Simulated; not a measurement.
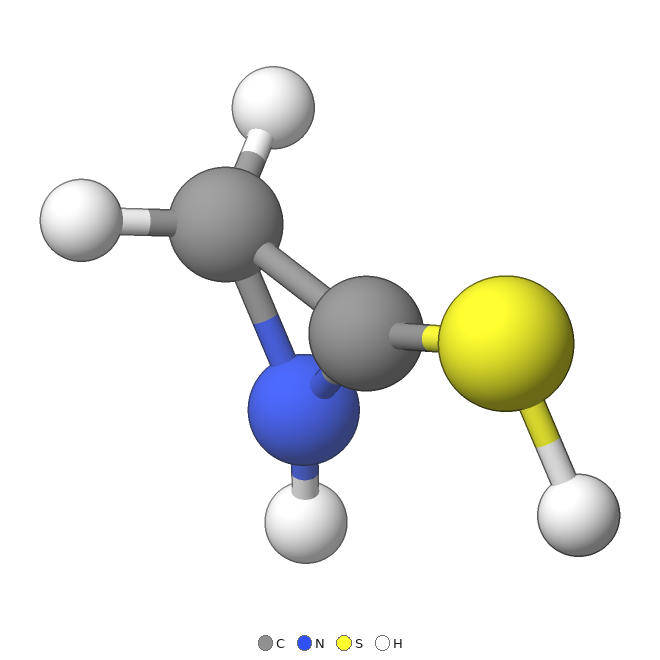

Charge +1, singlet. Computed geometry: PBE-D4/def2-SVP optimisation. No frequency run is at hand to confirm it as a minimum. Level of theory: RKS PBE-D4/def2-SVP.

What is the dispersion correction?

−12.2 kJ/mol.

Cost: the run behind this (8 atoms in its input) took 34 s of wall time on 2 threads of Arm Neoverse N1. The host was shared with other jobs. The program was a development build.
